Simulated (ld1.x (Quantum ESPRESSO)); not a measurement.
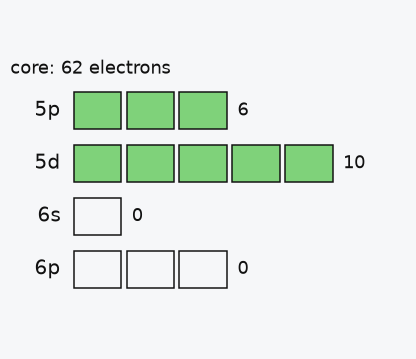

Figure 1. The valence shells of the reference configuration: a box for each of the 2l + 1 orbitals, shaded by the share of the shell that is filled, with the electron count at the right.

Pseudopotential generation: Au (part 1 of 2)

Gold (Au, Z = 79), core [Kr] 4d10 4f14 5s2, reference valence 5p6 5d10 6s0 6p0 (an ion of charge +1), valence charge 17. Computed at this level: PAW potential, LDA (PZ), scalar-relativistic, made with ld1.x (Quantum ESPRESSO) 7.5.

Input file:
```
 &input
   title='Au', zed=79., rel=1, dft='PZ', iswitch=3,
   config='[Xe] 4f14 5d10 6s0 6p0',
   nld=3, rlderiv=3.10, eminld=-7.0, emaxld=5.0, deld=0.02
 /
 &inputp
   pseudotype=3, lpaw=.true., tm=.true., lloc=-1, rcloc=1.50,
   nlcc=.true., new_core_ps=.true.,
   which_augfun='PSQ', rmatch_augfun=1.65,
   file_pseudopw='Au.UPF', file_wfcaegen='ae.wfc', file_wfcncgen='nc.wfc', file_beta='beta', file_chi='chi', file_wfcusgen='us.wfc'
 /
6
6S  1  0   0.00   0.00  2.50  2.80  0.0
6S  1  0   0.00   0.05  2.50  2.80  0.0
5P  2  1   6.00   0.00  1.55  2.84  0.0
6P  3  1   0.00   0.00  1.55  2.84  0.0
5D  3  2  10.00   0.00  1.50  2.00  0.0
5D  3  2   0.00  -0.20  1.50  2.00  0.0
 &test
   configts(1)='5p6 5d10 6s0 6p0'
 /
```

Input of the test run:
```
 &input
   title='Au', zed=79., rel=1, dft='PZ', iswitch=2,
   config='[Xe] 4f14 5d10 6s0 6p0'
 /
 &test
   file_pseudo='Au.UPF', nconf=10,
   configts(1)='5p6 5d10 6s0 6p0',
   configts(2)='5p6 5d10 6s1 6p0',
   configts(3)='5p6 5d9 6s0 6p0',
   configts(4)='5p6 5d8 6s0 6p0',
   configts(5)='5p6 5d9 6s2 6p0',
   configts(6)='5p6 5d9 6s1 6p1',
   configts(7)='5p6 5d7 6s0 6p0',
   configts(8)='5p6 5d10 6s0.5 6p0',
   configts(9)='5p6 5d10 6s1 6p0', lsdts(9)=1,
   configts(10)='5p6 5d9 6s0 6p0', lsdts(10)=1
 /
```

Hardware: 1 CPU thread, shared host.

Command:
```bash
ld1.x < Au.in > Au.out
```

Output:
```
     Program LD1 v.7.5
     --------------------------- All-electron run ----------------------------

     Au
     scalar relativistic calculation

     atomic number is 79.00
     dft =PZ   lsd =0 sic =0 latt =0  beta=0.20 tr2=1.0E-14
     Exchange-correlation= PZ
                           (   1   1   0   0   0   0   0)
     mesh =1279 r(mesh) = 100.03820 a.u. xmin = -7.00 dx = 0.01250
     1 Ry =  13.60569312 eV, c = 137.03599908

     n l     nl                  e(Ry)          e(Ha)          e(eV)
     1 0     1S 1( 2.00)     -5933.7095     -2966.8547    -80732.2305
     2 0     2S 1( 2.00)     -1047.5413      -523.7706    -14252.5248
     2 1     2P 1( 6.00)      -905.9376      -452.9688    -12325.9094
     3 0     3S 1( 2.00)      -247.7008      -123.8504     -3370.1413
     3 1     3P 1( 6.00)      -206.6399      -103.3199     -2811.4787
     4 0     4S 1( 2.00)       -54.2063       -27.1031      -737.5139
     4 1     4P 1( 6.00)       -40.7398       -20.3699      -554.2931
     3 2     3D 1(10.00)      -162.7333       -81.3667     -2214.0997
     5 0     5S 1( 2.00)        -8.6250        -4.3125      -117.3488
     5 1     5P 1( 6.00)        -5.0474        -2.5237       -68.6729
     4 2     4D 1(10.00)       -24.5782       -12.2891      -334.4034
     4 3     4F 1(14.00)        -6.6237        -3.3119       -90.1206
     5 2     5D 1(10.00)        -1.1481        -0.5740       -15.6201
     6 0     6S 1( 0.00)        -0.9998        -0.4999       -13.6028
     6 1     6P 1( 0.00)        -0.5063        -0.2532        -6.8891

     final scf error:  6.4E-15 reached in  28 iterations

     Etot =  -38002.022189 Ry,  -19001.011095 Ha, -517043.851962 eV

     Ekin =   42520.000340 Ry,   21260.000170 Ha,  578514.076217 eV
     Encl =  -94540.134968 Ry,  -47270.067484 Ha,-1286284.064182 eV
     Eh   =   14721.301803 Ry,    7360.650901 Ha,  200293.514699 eV
     Exc  =    -703.189364 Ry,    -351.594682 Ha,   -9567.378696 eV

     normalization and overlap integrals

     s(1S/1S) =  1.000000  <r> =   0.0169  <r2> =    0.0004  r(max) =   0.0104
     s(2S/2S) =  1.000000  <r> =   0.0712  <r2> =    0.0060  r(max) =   0.0604
     s(2P/2P) =  1.000000  <r> =   0.0643  <r2> =    0.0050  r(max) =   0.0501
     s(3S/3S) =  1.000000  <r> =   0.1840  <r2> =    0.0387  r(max) =   0.1704
     s(3P/3P) =  1.000000  <r> =   0.1852  <r2> =    0.0398  r(max) =   0.1683
     s(4S/4S) =  1.000000  <r> =   0.4073  <r2> =    0.1872  r(max) =   0.3841
     s(4P/4P) =  1.000000  <r> =   0.4339  <r2> =    0.2140  r(max) =   0.4038
     s(3D/3D) =  1.000000  <r> =   0.1677  <r2> =    0.0329  r(max) =   0.1378
     s(5S/5S) =  1.000000  <r> =   0.9261  <r2> =    0.9629  r(max) =   0.8441
     s(5P/5P) =  1.000000  <r> =   1.0724  <r2> =    1.3027  r(max) =   0.9565
     s(4D/4D) =  1.000000  <r> =   0.4586  <r2> =    0.2431  r(max) =   0.4088
     s(4F/4F) =  1.000000  <r> =   0.4987  <r2> =    0.3017  r(max) =   0.3746
     s(5D/5D) =  1.000000  <r> =   1.5769  <r2> =    2.9635  r(max) =   1.2129
     s(6S/6S) =  1.000000  <r> =   2.6140  <r2> =    7.7342  r(max) =   2.2379
     s(6P/6P) =  1.000000  <r> =   3.5560  <r2> =   14.4383  r(max) =   2.9834

     ------------------------ End of All-electron run ------------------------

     --------------------- Generating PAW atomic setup --------------------

      Generating local potential from pseudized AE potential:
      Matching radius rcloc =   1.5000

      Local pseudo, rcloc= 1.500 Estimated cut-off energy=    11.04 Ry

      Computing core charge for nlcc:

       r > 0.77 : true rho core
      Core charge pseudized with two Bessel functions
      Integrated core pseudo-charge :  28.63
      Wfc-us  6S rcutus= 2.803  Estimated cut-off energy=     6.14 Ry
      Wfc-us  6S rcutus= 2.803  Estimated cut-off energy=     9.18 Ry
      Wfc-us  5P rcutus= 2.874  Estimated cut-off energy=    11.38 Ry
      Wfc-us  6P rcutus= 2.874  Estimated cut-off energy=     9.00 Ry
      Wfc-us  5D rcutus= 2.025  Estimated cut-off energy=    28.58 Ry
      Wfc-us  5D rcutus= 2.025  Estimated cut-off energy=    37.49 Ry

     Required augmentation: PSQ   radius:    1.650000

     Q pseudized with Bessel functions
     Expected ecutrho=     154.8182 due to l1=  2   l2=  2

     Estimated PAW energy = -876.912503 Ryd

     The PAW screened D coefficients
     3.91720     3.29046     0.00000     0.00000     0.00000     0.00000
     3.29046     2.78671     0.00000     0.00000     0.00000     0.00000
     0.00000     0.00000    -4.73899    -0.46857     0.00000     0.00000
     0.00000     0.00000    -0.46857     0.50857     0.00000     0.00000
     0.00000     0.00000     0.00000     0.00000    -0.27655    -0.09117
     0.00000     0.00000     0.00000     0.00000    -0.09117    -0.01118

     The PAW descreened D coefficients (US)
     1.31216     1.04862     0.00000     0.00000     0.00000     0.00000
     1.04862     0.85190     0.00000     0.00000     0.00000     0.00000
     0.00000     0.00000     6.82579     6.44517     0.00000     0.00000
     0.00000     0.00000     6.44517     0.70126     0.00000     0.00000
     0.00000     0.00000     0.00000     0.00000     1.79757     1.41496
     0.00000     0.00000     0.00000     0.00000     1.41496     1.01391

     ------------------- End of pseudopotential generation -------------------

     --------------------------- All-electron run ----------------------------

     Au
     scalar relativistic calculation

     atomic number is 79.00
     dft = SLA  PZ   NOGX NOGC   lsd =0 sic =0 latt =0  beta=0.20 tr2=1.0E-14
     Exchange-correlation=  SLA  PZ   NOGX NOGC
                           (   1   1   0   0   0   0   0)
     mesh =1279 r(mesh) = 100.03820 a.u. xmin = -7.00 dx = 0.01250
     1 Ry =  13.60569312 eV, c = 137.03599908

     n l     nl                  e(Ry)          e(Ha)          e(eV)
     1 0     1S 1( 2.00)     -5933.7095     -2966.8547    -80732.2305
     2 0     2S 1( 2.00)     -1047.5413      -523.7706    -14252.5248
     2 1     2P 1( 6.00)      -905.9376      -452.9688    -12325.9094
     3 0     3S 1( 2.00)      -247.7008      -123.8504     -3370.1413
     3 1     3P 1( 6.00)      -206.6399      -103.3199     -2811.4787
     4 0     4S 1( 2.00)       -54.2063       -27.1031      -737.5139
     4 1     4P 1( 6.00)       -40.7398       -20.3699      -554.2931
     3 2     3D 1(10.00)      -162.7333       -81.3667     -2214.0997
     5 0     5S 1( 2.00)        -8.6250        -4.3125      -117.3488
     5 1     5P 1( 6.00)        -5.0474        -2.5237       -68.6729
     4 2     4D 1(10.00)       -24.5782       -12.2891      -334.4034
     4 3     4F 1(14.00)        -6.6237        -3.3119       -90.1206
     5 2     5D 1(10.00)        -1.1481        -0.5740       -15.6201
     6 0     6S 1( 0.00)        -0.9998        -0.4999       -13.6028
     6 1     6P 1( 0.00)        -0.5063        -0.2532        -6.8891

     final scf error:  6.4E-15 reached in  28 iterations

     Etot =  -38002.022189 Ry,  -19001.011095 Ha, -517043.851962 eV

     Ekin =   42520.000340 Ry,   21260.000170 Ha,  578514.076217 eV
     Encl =  -94540.134968 Ry,  -47270.067484 Ha,-1286284.064182 eV
     Eh   =   14721.301803 Ry,    7360.650901 Ha,  200293.514699 eV
     Exc  =    -703.189364 Ry,    -351.594682 Ha,   -9567.378696 eV

     normalization and overlap integrals

     s(1S/1S) =  1.000000  <r> =   0.0169  <r2> =    0.0004  r(max) =   0.0104
     s(2S/2S) =  1.000000  <r> =   0.0712  <r2> =    0.0060  r(max) =   0.0604
     s(2P/2P) =  1.000000  <r> =   0.0643  <r2> =    0.0050  r(max) =   0.0501
     s(3S/3S) =  1.000000  <r> =   0.1840  <r2> =    0.0387  r(max) =   0.1704
     s(3P/3P) =  1.000000  <r> =   0.1852  <r2> =    0.0398  r(max) =   0.1683
     s(4S/4S) =  1.000000  <r> =   0.4073  <r2> =    0.1872  r(max) =   0.3841
     s(4P/4P) =  1.000000  <r> =   0.4339  <r2> =    0.2140  r(max) =   0.4038
     s(3D/3D) =  1.000000  <r> =   0.1677  <r2> =    0.0329  r(max) =   0.1378
     s(5S/5S) =  1.000000  <r> =   0.9261  <r2> =    0.9629  r(max) =   0.8441
     s(5P/5P) =  1.000000  <r> =   1.0724  <r2> =    1.3027  r(max) =   0.9565
     s(4D/4D) =  1.000000  <r> =   0.4586  <r2> =    0.2431  r(max) =   0.4088
     s(4F/4F) =  1.000000  <r> =   0.4987  <r2> =    0.3017  r(max) =   0.3746
     s(5D/5D) =  1.000000  <r> =   1.5769  <r2> =    2.9635  r(max) =   1.2129
     s(6S/6S) =  1.000000  <r> =   2.6140  <r2> =    7.7342  r(max) =   2.2379
     s(6P/6P) =  1.000000  <r> =   3.5560  <r2> =   14.4383  r(max) =   2.9834

     ------------------------ End of All-electron run ------------------------

     Computing logarithmic derivative in   3.11685

       Warning: n=3, l=1 expected 1 nodes, found 0
       Setting wfc to zero for this iteration
       (This warning will only be printed once per wavefunction)

       Zero norm: self consistency problem; state:  4 (l=  1, j=0.0)
     Computing logarithmic derivative in   3.11685
     Computing the partial wave expansion
     R is outside the sphere for l=    0 j= 0.00
     R is outside the sphere for l=    0 j= 0.00
     R is outside the sphere for l=    1 j= 0.00
     R is outside the sphere for l=    1 j= 0.00
     R is outside the sphere for l=    2 j= 0.00
     R is outside the sphere for l=    2 j= 0.00

     ---------------------- Testing the pseudopotential ----------------------

     Au
     scalar relativistic calculation

     atomic number is 79.00   valence charge is 17.00
     dft = SLA  PZ   NOGX NOGC   lsd =0 sic =0 latt =0  beta=0.20 tr2=1.0E-14
     mesh =1279 r(mesh) = 100.03820 xmin = -7.00 dx = 0.01250

     n l     nl             e AE (Ry)        e PS (Ry)    De AE-PS (Ry)
     2 1     5P   1( 6.00)       -5.04736       -5.04737        0.00000
     3 2     5D   1(10.00)       -1.14806       -1.14806        0.00000
     1 0     6S   1( 0.00)       -0.99979       -0.99979        0.00000
     3 1     6P   1( 0.00)       -0.50634       -0.50634        0.00000

     eps = 1.5E-15  iter =  6

     Etot =  -38002.022189 Ry,  -19001.011095 Ha, -517043.851962 eV
     Etotps =  -876.912520 Ry,    -438.456260 Ha,  -11931.002637 eV

     Ekin =     368.618144 Ry,     184.309072 Ha,    5015.305340 eV
     Encl =    -710.910847 Ry,    -355.455423 Ha,   -9672.434821 eV
     Ehrt =     168.569539 Ry,      84.284770 Ha,    2293.505424 eV
     Ecxc =    -703.189356 Ry,    -351.594678 Ha,   -9567.378581 eV
     (Ecc =    -112.086924 Ry,     -56.043462 Ha,   -1525.020291 eV)

     ---------------------- End of pseudopotential test ----------------------
```

Output of the test run (extracts):
```
     ---------------------- Testing the pseudopotential ----------------------

     Au
     scalar relativistic calculation

     atomic number is 79.00   valence charge is 17.00
     dft =SLA  PZ   NOGX NOGC   lsd =0 sic =0 latt =0  beta=0.20 tr2=1.0E-14
     mesh =1279 r(mesh) = 100.03820 xmin = -7.00 dx = 0.01250

     n l     nl             e AE (Ry)        e PS (Ry)    De AE-PS (Ry)
     2 1     5P   1( 6.00)       -5.04736       -5.04737        0.00000
     3 2     5D   1(10.00)       -1.14806       -1.14806        0.00000
     1 0     6S   1( 0.00)       -0.99979       -0.99979        0.00000
     3 1     6P   1( 0.00)       -0.50634       -0.50634        0.00000

     eps = 1.5E-15  iter =  6

     Etot =  -38002.022189 Ry,  -19001.011095 Ha, -517043.851962 eV
     Etotps =  -876.912520 Ry,    -438.456260 Ha,  -11931.002637 eV

     Ekin =     368.618144 Ry,     184.309072 Ha,    5015.305340 eV
     Encl =    -710.910847 Ry,    -355.455423 Ha,   -9672.434821 eV
     Ehrt =     168.569539 Ry,      84.284770 Ha,    2293.505424 eV
     Ecxc =    -703.189356 Ry,    -351.594678 Ha,   -9567.378581 eV
     (Ecc =    -112.086924 Ry,     -56.043462 Ha,   -1525.020291 eV)

     ---------------------- End of pseudopotential test ----------------------

     ---------------------- Testing the pseudopotential ----------------------

     Au
     scalar relativistic calculation

     atomic number is 79.00   valence charge is 17.00
     dft =SLA  PZ   NOGX NOGC   lsd =0 sic =0 latt =0  beta=0.20 tr2=1.0E-14
     mesh =1279 r(mesh) = 100.03820 xmin = -7.00 dx = 0.01250

     n l     nl             e AE (Ry)        e PS (Ry)    De AE-PS (Ry)
     2 1     5P   1( 6.00)       -4.41443       -4.41440       -0.00003
     3 2     5D   1(10.00)       -0.52309       -0.52190       -0.00119
     1 0     6S   1( 1.00)       -0.44762       -0.44790        0.00027
     3 1     6P   1( 0.00)       -0.06516       -0.06516        0.00000

     eps = 9.0E-16  iter = 17

     Etot =  -38002.740594 Ry,  -19001.370297 Ha, -517053.626358 eV
     Etotps =  -877.631294 Ry,    -438.815647 Ha,  -11940.782062 eV
     dEtot_ae =      -0.718405 Ry
     dEtot_ps =      -0.718774 Ry,   Delta E=       0.000370 Ry

     Ekin =     370.233849 Ry,     185.116925 Ha,    5037.288133 eV
     Encl =    -723.264875 Ry,    -361.632438 Ha,   -9840.519938 eV
     Ehrt =     179.034268 Ry,      89.517134 Ha,    2435.885304 eV
     Ecxc =    -703.634536 Ry,    -351.817268 Ha,   -9573.435562 eV
     (Ecc =    -112.086924 Ry,     -56.043462 Ha,   -1525.020291 eV)

     ---------------------- End of pseudopotential test ----------------------
```

(Continued in part 2.) Outcome of the run: generated, with a ghost state; ld1.x warns of wrong node counts.

The run behind this took 1.8 s of wall time on one thread (processor not recorded).
